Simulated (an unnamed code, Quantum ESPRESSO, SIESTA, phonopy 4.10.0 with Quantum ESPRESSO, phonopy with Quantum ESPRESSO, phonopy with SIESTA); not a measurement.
# RePb (Pm-3m): what a setting does to phonons from forces

Which setting is enough for the force constants of RePb (Pm-3m)?

Method: DFT PBE, scalar-relativistic, plane waves, JTH PAW pseudopotentials (first level), in Quantum ESPRESSO 7.5.

The structure was built from a prototype and need not be the compound's stable phase.

**1. The structure**

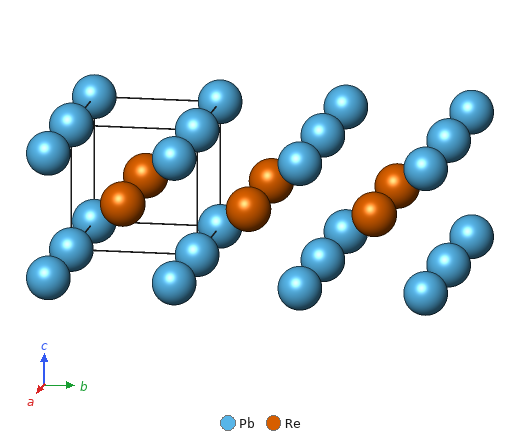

The starting structure, seen slightly off an axis (lead blue, rhenium orange). 2×3×1 cells are drawn. Some periodic images of atoms are drawn too.

**2. A first look**

A cheap run with smearing and empty bands tells whether the crystal has a gap, which sets the smearing width and the k meshes later on.

This step: DFT PBE, scalar-relativistic, plane waves, PAW; PAW set soft_1 (unnamed code).

Contents of input.yaml:

```yaml
crystal:
  lattice:
    - [3.5171943, 0.0, 0.0]
    - [0.0, 3.5171943, 0.0]
    - [0.0, 0.0, 3.5171943]
  atoms:
    - { symbol: Pb, position: [0.0, 0.0, 0.0] }
    - { symbol: Re, position: [0.5, 0.5, 0.5] }
kpoints:
  mp_grid: { grid: [6, 6, 6] }
hamiltonian:
  xc: pbe
  pseudopotentials: { kind: paw, paw: { folder: soft_1 } }
scf:
  occupations: { method: gaussian, width: 0.1 }
output:
  forces: true
  stress: true
  eigenvalues: true
```

The run is started by

```console
$ dft run input.yaml --threads 4 --pin off --max-ram 9216MiB --backend cpu --events-out ev --progress --plain --runs-dir out
```

Numbers of over 12 decimals in the logs are rounded to 6 here.

The log of the run:

```text
Engine: dft, x86_64-unknown-linux-gnu
Pseudopotentials: kind: paw
Pseudopotential: Pb, paw, valence charge 14, recommended cutoff 420 eV (normal), soft_1/Pb.paw
Pseudopotential: Re, paw, valence charge 15, recommended cutoff 420 eV (normal), soft_1/Re.paw
Functional definition: PBE
  parameter kappa = 0.804
  parameter beta = 0.066725
  exchange = pbe_x(kappa = kappa, mu = beta*pi^2/3)
  correlation = pbe_c(beta = beta)
Crystal: 2 atoms, lattice volume = 43.510 Å³
Basis set: ecut = 420 eV, 847 PW (Γ), exchange–correlation on 48×48×48 points (8 copies of the dense FFT grid, shifted against one another)
Bands: 19, of which v1, the nominal top of the filled ones, is band 15 counted from 1 (14 counted from 0)
Symmetry: 48 space group operations
Space group: Pm-3m (ITA 221), of the structure as read, at distance tolerance 3.5e-5 Å
k-points: 20 of 216
[...]
E_ewald      = -3134.657375
  E_smearing   = -0.009206  (= −TS)
  E_closure    = -0.000000  (closes the sum)
  Σ components = -22775.210041   (vs F -22775.210041, Δ=0.00e0)
--- Forces (eV/Å), atoms counted from 1 ---
  atom   1  Pb    -0.00000000     0.00000000     0.00000000
  atom   2  Re     0.00000000    -0.00000000     0.00000000
  max |Σ_I F_I| component: 5.25e-29 eV/Å
--- Stress (GPa, compression-positive) ---
      -14.491942      -0.000000       0.000000
        0.000000     -14.491942      -0.000000
        0.000000       0.000000     -14.491942
  P = ⅓ Tr σ = -14.4919 GPa (-144.919 kbar)
--- Band table (eV; the first three rows and the last of 20) ---
  k-point 0: bands = [... 11 lower, 13.6078, 16.0686, 16.0686, 16.0686, 18.1473, 18.1473, 18.1473, 19.2634]
  k-point 1: bands = [... 11 lower, 13.6332, 15.3198, 15.3198, 16.0457, 16.1438, 19.3533, 19.3533, 21.4318]
  k-point 2: bands = [... 11 lower, 13.6860, 14.4932, 14.4932, 16.0000, 16.3159, 21.5657, 21.5657, 22.4996]
  k-point 19: bands = [... 11 lower, 11.6542, 11.6542, 17.0345, 17.0345, 18.9189, 18.9189, 18.9189, 18.9381]
[key lines of the parts left out:]
SCF converged after 7 iterations
Free energy (F): -22775.210041 eV
Fermi energy:    15.649178 eV
```

Run time: 0.38 s. Hardware: 4 threads of Intel Xeon at 2.60GHz (Ice Lake), shared host; peak memory 0.36 GiB.

Numbers from this step:

```yaml
pressure: -14.49 GPa
volume_per_atom: 21.75 Å³
gap_on_the_k_mesh: 0 eV
```

No gap opens on this mesh, so smearing is kept; the start stands at -14 GPa.

**3. The level's own cell, Quantum ESPRESSO PBE**

A level has its own equilibrium cell, which is sought here. Plane waves with JTH PAW potentials: the basis doesn't move with the atoms and converges with the cutoff.

This step: DFT PBE, scalar-relativistic, plane waves, JTH PAW pseudopotentials (Quantum ESPRESSO 7.5).

Contents of relax.py:

```python
import os
import numpy as np
from ase.io import read, write
from ase.calculators.espresso import Espresso, EspressoProfile
from ase.constraints import FixSymmetry
from ase.optimize import BFGS
from ase.filters import FrechetCellFilter

def calculator(label):
    return Espresso(profile=EspressoProfile(command='mpirun -n 4 pw.x -nk 4', pseudo_dir=os.path.abspath('pseudo')), directory=label,
                    pseudopotentials={'Pb': 'Pb.upf', 'Re': 'Re.upf'}, kpts=(12, 12, 12),
                    input_data=dict(ecutwfc=54.0, ecutrho=270.0, occupations='smearing', smearing='fd', degauss=0.00735, conv_thr=1e-10,
                                    mixing_beta=0.7, electron_maxstep=200, tprnfor=True, tstress=True))

atoms = read('POSCAR')
atoms.set_constraint(FixSymmetry(atoms, symprec=1e-3))
atoms.calc = calculator('relax')
opt = BFGS(FrechetCellFilter(atoms), trajectory='relax.traj')
if not opt.run(fmax=0.002, steps=80):
    raise RuntimeError('relaxation not converged')
print('cell', atoms.cell.cellpar().round(4), 'volume per atom', round(atoms.get_volume() / len(atoms), 4))
```

Contents of POSCAR:

```
Pb Re
 1.0000000000000000
     3.5171942999999999    0.0000000000000000    0.0000000000000000
     0.0000000000000000    3.5171942999999999    0.0000000000000000
     0.0000000000000000    0.0000000000000000    3.5171942999999999
 Pb  Re 
   1   1
Direct
  0.0000000000000000  0.0000000000000000  0.0000000000000000
  0.5000000000000000  0.5000000000000000  0.5000000000000000
```

The run is started by

```console
$ python relax.py
```

The log of the run:

```text
[clock times left out]
Step          Energy          fmax
BFGS:    0   -22666.751721        1.933194
BFGS:    1   -22666.884830        1.387740
BFGS:    2   -22666.987319        0.402821
BFGS:    3   -22666.998145        0.056073
BFGS:    4   -22666.997962        0.004174
BFGS:    5   -22666.997957        0.001884
cell [ 3.3723  3.3723  3.3723 90.     90.     90.    ] volume per atom 19.1749
```

The steps of the relaxation:

```
step  energy less that of the first step (eV)  volume (Å³)
   1                                   0.0000        43.51
   2                                  -0.1331        41.74
   3                                  -0.2356        37.57
   4                                  -0.2464        38.47
   5                                  -0.2462        38.36
   6                                  -0.2462        38.35
```

```
conventional cell, symmetrised  before  after   change
                         a (Å)   3.517  3.372   -4.1 %
                         b (Å)   3.517  3.372   -4.1 %
                         c (Å)   3.517  3.372   -4.1 %
              volume (Å³/atom)   21.75  19.17  -11.9 %
```

The relaxed structure:

```xyz
2
Lattice="3.3723 0.0000 0.0000 0.0000 3.3723 0.0000 0.0000 0.0000 3.3723" Properties=species:S:1:pos:R:3 pbc="T T T"
Pb    0.0000    0.0000    0.0000
Re    1.6861    1.6861    1.6861
```

Numbers from this step:

| Quantity | Value |
| --- | --- |
| volume per atom | 19.17 Å³ |

The cutoff is raised for this step, since the stress converges more slowly than the forces and a low one would shrink the cell.

**4. Displaced cells, Quantum ESPRESSO PBE (own cell)**

At the zone centre all cells move alike, so single atoms of the unit cell are moved, by 0.02 Å along the few directions that symmetry leaves unlike. A plane-wave run of another program serves as the yardstick of the series.

Contents of forces.py:

```python
import os
import numpy as np
from ase.io import read, write
from ase.calculators.espresso import Espresso, EspressoProfile
from glob import glob

def calculator(label):
    return Espresso(profile=EspressoProfile(command='mpirun -n 4 pw.x -nk 4', pseudo_dir=os.path.abspath('pseudo')), directory=label,
                    pseudopotentials={'Pb': 'Pb.upf', 'Re': 'Re.upf'}, kpts=(12, 12, 12),
                    input_data=dict(ecutwfc=40.0, ecutrho=200.0, occupations='smearing', smearing='fd', degauss=0.00735, conv_thr=1e-10,
                                    mixing_beta=0.7, electron_maxstep=200, tprnfor=True, tstress=False))

forces = []
for name in sorted(glob('POSCAR-*')):
    atoms = read(name, format='vasp')
    atoms.calc = calculator(name.replace('POSCAR', 'disp'))
    forces.append(atoms.get_forces())
    print(name, 'energy', round(atoms.get_potential_energy(), 6), 'eV  largest force', round(float(abs(forces[-1]).max()), 5), 'eV/A', flush=True)
np.save('forces.npy', np.array(forces))
```

Contents of POSCAR:

```
Pb Re
 1.0000000000000000
     3.3722616999999988    0.0000000000000000    0.0000000000000000
     0.0000000000000000    3.3722616999999988    0.0000000000000000
     0.0000000000000000    0.0000000000000000    3.3722616999999988
 Pb  Re 
   1   1
Direct
  0.0000000000000000  0.0000000000000000  0.0000000000000000
  0.5000000000000000  0.5000000000000000  0.5000000000000000
```

Contents of displace.py:

```python
import phonopy
from phonopy.interface.calculator import read_crystal_structure, write_supercells_with_displacements

cell, info = read_crystal_structure('POSCAR', interface_mode='vasp')
ph = phonopy.Phonopy(cell, supercell_matrix=[1, 1, 1], primitive_matrix='P')
ph.generate_displacements(distance=0.02)
write_supercells_with_displacements('vasp', ph.supercell, ph.supercells_with_displacements)
ph.save('phonopy_disp.yaml')
print(len(ph.supercells_with_displacements), 'displaced supercells of', len(ph.supercell), 'atoms')
```

The run is started by

```console
$ python displace.py
$ python forces.py
```

The log of the run:

```text
POSCAR-001 energy -22666.954112 eV  largest force 0.12029 eV/A
POSCAR-002 energy -22666.954107 eV  largest force 0.12066 eV/A
```

The largest force component is 0.12 eV/Å. The forces are taken at 40 Ry, well under the cutoff of the relaxation, so they carry a larger basis error.

**5. From forces to phonons, Quantum ESPRESSO PBE (own cell)**

Forces over shifts give the constants, symmetry fills in the rest, and the drift of the forces is removed so that the acoustic modes vanish at Γ.

Contents of phonons.py:

```python
import numpy as np
import phonopy

ph = phonopy.load('phonopy_disp.yaml', produce_fc=False, is_nac=False)
f = np.load('forces.npy')
ph.forces = f - f.mean(axis=1, keepdims=True)
ph.produce_force_constants()
ph.symmetrize_force_constants()
ph.run_qpoints([[0, 0, 0]])
print('THz', np.round(ph.qpoints.frequencies[0], 3))
ph.set_irreps([0, 0, 0], degeneracy_tolerance=0.05)
ph.show_irreps()
```

The run is started by

```console
$ python phonons.py
```

The log of the run:

```text
THz [-0.     0.     0.     3.874  3.874  3.874]

-------------------------------
  Irreducible representations
-------------------------------
q-point: [0. 0. 0.]
Point group: m-3m
Point group at q-point: m-3m

Original rotation matrices:

     1         2         3         4         5         6
 --------  --------  --------  --------  --------  --------
  1  0  0  -1  0  0   0 -1  0   0  1  0  -1  0  0   1  0  0
  0  1  0   0 -1  0   1  0  0  -1  0  0   0 -1  0   0  1  0
  0  0  1   0  0 -1   0  0  1   0  0 -1   0  0  1   0  0 -1

     7         8         9        10        11        12
 --------  --------  --------  --------  --------  --------
  0  1  0   0 -1  0   1  0  0  -1  0  0   0 -1  0   0  1  0
 -1  0  0   1  0  0   0 -1  0   0  1  0  -1  0  0   1  0  0
  0  0  1   0  0 -1   0  0 -1   0  0  1   0  0 -1   0  0  1

    13        14        15        16        17        18
 --------  --------  --------  --------  --------  --------
 -1  0  0   1  0  0   0  1  0   0 -1  0   0  0  1   0  0 -1
  0  1  0   0 -1  0   1  0  0  -1  0  0   1  0  0  -1  0  0
  0  0 -1   0  0  1   0  0 -1   0  0  1   0  1  0   0 -1  0

    19        20        21        22        23        24
 --------  --------  --------  --------  --------  --------
  0  0  1   0  0 -1   0  0  1   0  0 -1   0  0  1   0  0 -1
  0 -1  0   0  1  0  -1  0  0   1  0  0   0  1  0   0 -1  0
  1  0  0  -1  0  0   0 -1  0   0  1  0  -1  0  0   1  0  0

    25        26        27        28        29        30
 --------  --------  --------  --------  --------  --------
  0  0 -1   0  0  1   0  0 -1   0  0  1   0  0 -1   0  0  1
  1  0  0  -1  0  0   0 -1  0   0  1  0  -1  0  0   1  0  0
  0 -1  0   0  1  0  -1  0  0   1  0  0   0  1  0   0 -1  0

    31        32        33        34        35        36
 --------  --------  --------  --------  --------  --------
  0  0 -1   0  0  1   0  1  0   0 -1  0   1  0  0  -1  0  0
[...]
37        38        39        40        41        42
 --------  --------  --------  --------  --------  --------
[...]
43        44        45        46        47        48
 --------  --------  --------  --------  --------  --------
[...]
Transformation matrix:

 1.000  0.000  0.000
 0.000  1.000  0.000
 0.000  0.000  1.000

Rotation matrices after transformation matrix:

     E         i        C4        S4       C4^2       sgh
 --------  --------  --------  --------  --------  --------
[...]
C4        S4       C4^2       sgh       C2        sgd
 --------  --------  --------  --------  --------  --------
[...]
C4^2       sgh       C2        sgd       C3        S6
 --------  --------  --------  --------  --------  --------
[...]
C2        sgd       C3        S6        C4        S4
 --------  --------  --------  --------  --------  --------
[...]
C3        S6        C2        sgd       C3        S6
 --------  --------  --------  --------  --------  --------
[...]
C4        S4        C3        S6        C4        S4
 --------  --------  --------  --------  --------  --------
[...]
0  1  0   0 -1  0   0  0  1   0  0 -1   0  0  1   0  0 -1
  1  0  0  -1  0  0   1  0  0  -1  0  0   0 -1  0   0  1  0

    C3        S6        C2        sgd       C3        S6
 --------  --------  --------  --------  --------  --------
  0 -1  0   0  1  0  -1  0  0   1  0  0   0 -1  0   0  1  0
  0  0  1   0  0 -1   0  0  1   0  0 -1   0  0 -1   0  0  1
 -1  0  0   1  0  0   0  1  0   0 -1  0   1  0  0  -1  0  0

    C2        sgd       C3        S6        C4        S4
 --------  --------  --------  --------  --------  --------
 -1  0  0   1  0  0   0  1  0   0 -1  0   1  0  0  -1  0  0
  0  0 -1   0  0  1   0  0 -1   0  0  1   0  0 -1   0  0  1
  0 -1  0   0  1  0  -1  0  0   1  0  0   0  1  0   0 -1  0

Character table:

  1 (   0.000): T1u
    ( 3,   0.0) ( 3, 180.0) ( 1,   0.0) ( 1, 180.0) ( 1, 180.0) ( 1,   0.0)
    ( 1,   0.0) ( 1, 180.0) ( 1, 180.0) ( 1,   0.0) ( 1, 180.0) ( 1,   0.0)
    ( 1, 180.0) ( 1,   0.0) ( 1, 180.0) ( 1,   0.0) ( 0,   0.0) ( 0,   0.0)
    ( 1, 180.0) ( 1,   0.0) ( 0,   0.0) ( 0,   0.0) ( 1,   0.0) ( 1, 180.0)
    ( 0,   0.0) ( 0,   0.0) ( 1, 180.0) ( 1,   0.0) ( 0,   0.0) ( 0,   0.0)
    ( 1,   0.0) ( 1, 180.0) ( 0,   0.0) ( 0,   0.0) ( 1,   0.0) ( 1, 180.0)
    ( 0,   0.0) ( 0,   0.0) ( 1, 180.0) ( 1,   0.0) ( 0,   0.0) ( 0,   0.0)
    ( 1, 180.0) ( 1,   0.0) ( 0,   0.0) ( 0,   0.0) ( 1,   0.0) ( 1, 180.0)

  4 (   3.874): T1u
    ( 3,   0.0) ( 3, 180.0) ( 1,   0.0) ( 1, 180.0) ( 1, 180.0) ( 1,   0.0)
    ( 1,   0.0) ( 1, 180.0) ( 1, 180.0) ( 1,   0.0) ( 1, 180.0) ( 1,   0.0)
    ( 1, 180.0) ( 1,   0.0) ( 1, 180.0) ( 1,   0.0) ( 0,   0.0) ( 0,   0.0)
    ( 1, 180.0) ( 1,   0.0) ( 0,   0.0) ( 0,   0.0) ( 1,   0.0) ( 1, 180.0)
    ( 0,   0.0) ( 0,   0.0) ( 1, 180.0) ( 1,   0.0) ( 0,   0.0) ( 0,   0.0)
    ( 1,   0.0) ( 1, 180.0) ( 0,   0.0) ( 0,   0.0) ( 1,   0.0) ( 1, 180.0)
    ( 0,   0.0) ( 0,   0.0) ( 1, 180.0) ( 1,   0.0) ( 0,   0.0) ( 0,   0.0)
    ( 1, 180.0) ( 1,   0.0) ( 0,   0.0) ( 0,   0.0) ( 1,   0.0) ( 1, 180.0)
```

Numbers from this step:

```yaml
highest_optical_zone_centre_mode_no_lo_to_term: 129.2 cm⁻¹
lowest_optical_zone_centre_mode: 129.2 cm⁻¹
```

No LO-TO term; unit eigenvectors of the mass-weighted matrix. Modes at Γ, with each element's share of the kinetic energy:

```
mode  frequency (cm⁻¹)  symmetry  Pb %  Re %
   1               0.0       T1u    53    47
   2               0.0       T1u    53    47
   3               0.0       T1u    53    47
   4             129.2       T1u    47    53
   5             129.2       T1u    47    53
   6             129.2       T1u    47    53
```

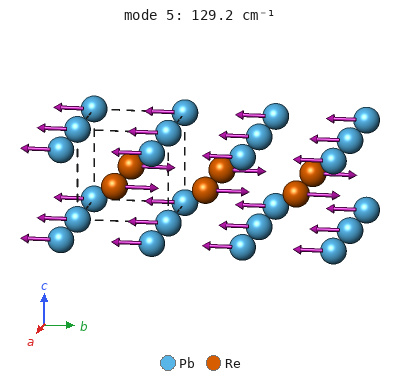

Displacement patterns of mode 5 at Γ; arrows are exaggerated. 2×3×1 cells are drawn. Some periodic images of atoms are drawn too.

The lowest optical mode at Γ lies at 129 cm⁻¹.

**6. Outcome**

```yaml
space_group_after_relaxation: Pm-3m
highest_optical_zone_centre_mode_no_lo_to_term_first_level: 129.2 cm⁻¹
```

In words: No series was obtained, because only one member ended soundly. With Quantum ESPRESSO PBE the optical modes of RePb at the zone centre lie at 129 cm⁻¹, so it is stable at Γ. Run on this crystal but set aside and not shown: cutoff 600 Ry (a faulty published potential; it missed the first level by 9.3 % in the root mean square); cutoff 80 Ry (a faulty published potential; it missed the first level by 11 % in the root mean square); cutoff 150 Ry (a faulty published potential; it missed the first level by 7.8 % in the root mean square); cutoff 250 Ry (a faulty published potential; it missed the first level by 8.3 % in the root mean square); cutoff 400 Ry (a faulty published potential; it missed the first level by 9.2 % in the root mean square). All members share one cell. Left out of this account: PBE with numerical atomic orbitals (DZP), PseudoDojo NC converted to PSML, since a potential file or the pair correction is known to be faulty here. What is said of the levels holds for those shown. These are harmonic frequencies at zero temperature: anharmonic shifts and linewidths and thermal expansion are left out. Spin-orbit coupling is left out, which can matter for the heavy elements here. In a metal the frequencies hang on the k mesh and the smearing, most of all near Kohn anomalies. The runs are without spin polarisation, although the cell has an odd electron count or an open d or f shell, so a magnetic state was not tested. The structure is a hypothetical one, built on a prototype.

[Host names and launcher messages were left out of these logs when they were recorded.]

[Logs are printed without paths, hosts, clocks, repeated set-up lines and the standing remarks that a program may print on its own settings, such as how far it seeks lower states.]

[Hosts, paths, dates, database ids (printed as entryN), source tags and the programs' standing remarks are cut or masked in the printed files.]
